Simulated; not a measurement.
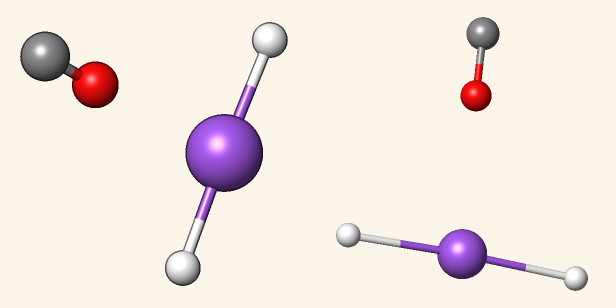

Both panels show the same species. Colours: oxygen red, carbon grey, sodium purple, hydrogen white.

State: charge −1, singlet. The computed structure is the end point of a PBE-D4/def2-SVPD optimisation. No frequency run is at hand to confirm it as a minimum.

Describe the molecule.

It has 5 atoms: 1 carbon, 2 hydrogen, 1 sodium and 1 oxygen (CH₂NaO⁻). Judged by distances it falls into 2 fragments: CO, NaH2. All atoms lie on one plane. Coordination: 1 Na linear.

Time and hardware: the run behind this (5 atoms in its input) took 60 s of wall time on 2 threads of Intel Xeon Platinum 8259CL. The host was shared, so the time is rough. The program was a development build.
